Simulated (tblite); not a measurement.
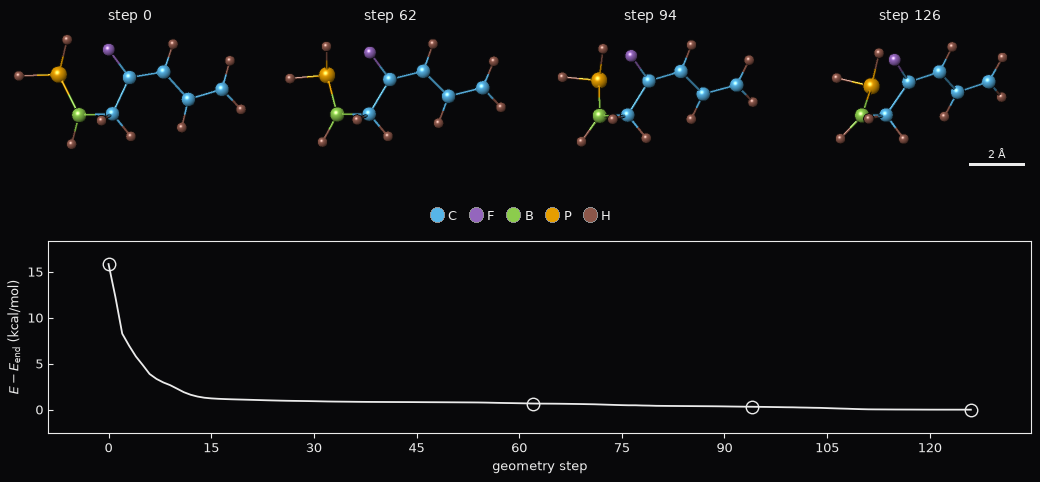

Frames of a relaxation of C$_{5}$H$_{9}$BFP, marked on the history of the run. Style: ball-and-stick. Shown at a tilt.

All numbers below come from GFN2-xTB geometry optimisation, gas phase in tblite. 

What happens along the run?

An H atom moves most after the best rigid fit: 1.64 Å. Largest moves by element: H 1.64 Å, P 1.36 Å, F 1.16 Å, C 0.77 Å, B 0.15 Å. Some distances before and after: H–P 1.472 → 1.379 Å, H–P 1.453 → 1.379 Å, B–P 1.900 → 1.856 Å, C–H 1.129 → 1.093 Å. Bond angles that change, for instance: B–P–H 114.5° → 102.6°, B–P–H 112.0° → 100.7°, C–C–H 125.3° → 116.9°. Among other motions, groups turn about C–C by about 40°, B–C by about 35°. After 126 geometry steps the energy has fallen by 15.8 kcal/mol. The run took 3.1 s on 1 thread of Intel(R) Xeon(R) Processor @ 2.50GHz, with other jobs on the host. From step 0 to 62: an H atom moves most (0.52 Å), energy −15.2 kcal/mol. From step 62 to 94: an H atom moves most (0.71 Å), energy −0.35 kcal/mol. From step 94 to 126: an H atom moves most (0.67 Å), energy −0.32 kcal/mol.

```
step  E − E(0), kcal/mol
   0                0.00
   1               -3.57
   2               -7.57
   3               -8.88
   4              -10.06
   5              -10.99
   6              -11.96
   7              -12.50
   8              -12.88
   9              -13.18
  10              -13.56
  16              -14.66
  22              -14.80
  28              -14.90
  34              -14.97
  41              -15.01
  47              -15.03
  53              -15.06
  59              -15.13
  65              -15.20
  71              -15.26
  77              -15.37
  83              -15.45
  89              -15.48
  95              -15.54
 102              -15.62
 108              -15.75
 114              -15.83
 120              -15.84
 126              -15.85
```
